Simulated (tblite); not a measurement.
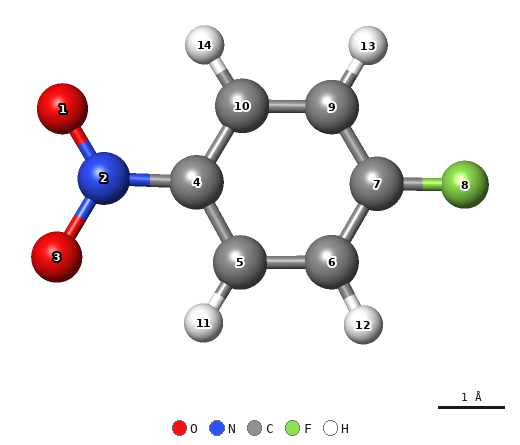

C6H4FNO2, before the relaxation. Style: ball-and-stick. Shown face on.

Computed with GFN2-xTB geometry optimisation, gas phase in tblite.

```xyz
14

O     2.8130    1.3596   -0.3408
N     2.2723    0.2500   -0.1747
O     3.0953   -0.8891   -0.0620
C     0.8646    0.0844   -0.0702
C     0.3042   -1.1829    0.1408
C    -1.0905   -1.2857    0.2244
C    -1.8841   -0.1464    0.1226
F    -3.2230   -0.2599    0.2231
C    -1.2961    1.0744   -0.0650
C     0.0668    1.1968   -0.1564
H     0.9423   -2.0627    0.2085
H    -1.4933   -2.2758    0.3798
H    -1.9323    1.9706   -0.1352
H     0.5601    2.1663   -0.3169
```

### Predict the outcome.

The atom that moves furthest after the best rigid fit is O3 (0.15 Å). By element the largest moves are O 0.15 Å, N 0.06 Å, F 0.05 Å, C 0.05 Å, H 0.04 Å. Some distances before and after: N2–O3 1.410 → 1.211 Å, O1–N2 1.245 → 1.211 Å, N2–C4 1.421 → 1.444 Å, C5–C6 1.401 → 1.380 Å. Bond angles that change, for instance: O1–N2–O3 118.5° → 124.9°, O1–N2–C4 122.9° → 117.5°, C5–C6–H12 116.6° → 121.5°. After 19 geometry steps the energy has fallen by 0.991 eV.

Final geometry:

```xyz
14

O     2.7613    1.3114   -0.3349
N     2.3081    0.2012   -0.1632
O     2.9677   -0.8103   -0.0689
C     0.8731    0.0746   -0.0629
C     0.3117   -1.1824    0.1320
C    -1.0600   -1.3030    0.2280
C    -1.8386   -0.1595    0.1274
F    -3.1701   -0.2745    0.2204
C    -1.2884    1.0990   -0.0671
C     0.0834    1.2146   -0.1634
H     0.9579   -2.0438    0.2056
H    -1.5327   -2.2599    0.3789
H    -1.9322    1.9604   -0.1389
H     0.5580    2.1718   -0.3151
```

After the run, drawn alike:

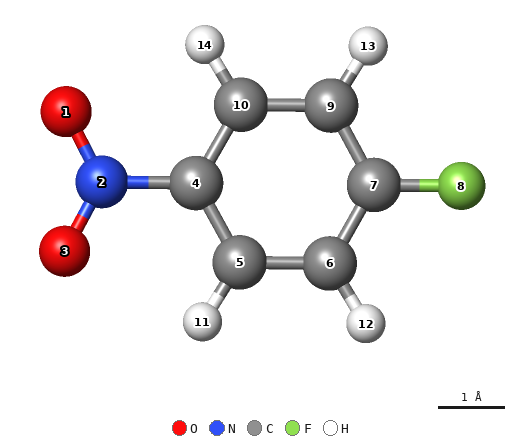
